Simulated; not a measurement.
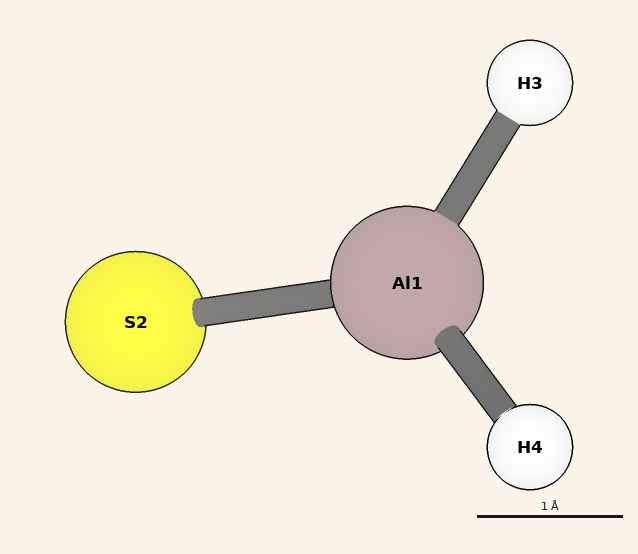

Orthographic view with a scale bar. State: charge −1, singlet. The computed structure is the end point of a PBE0-D4/def2-TZVPD optimisation. No frequency run is at hand to confirm it as a minimum.

Reconstruct the coordinates (Å) as seen: x to the right, y up, z towards the viewer, origin at the mean of the atomic positions.

```xyz
4
AlH2S
Al   0.04   0.01   0.02
S   -1.84  -0.26  -0.85
H    0.90   1.39   0.02
H    0.90  -1.13   0.81
```

The PBE0-D4/def2-TZVPD relaxation behind this (4 atoms in its input) took 6.5 s (wall time) on 2 threads of Arm Neoverse V2. The host was shared, so the time is rough. The program was a development build.
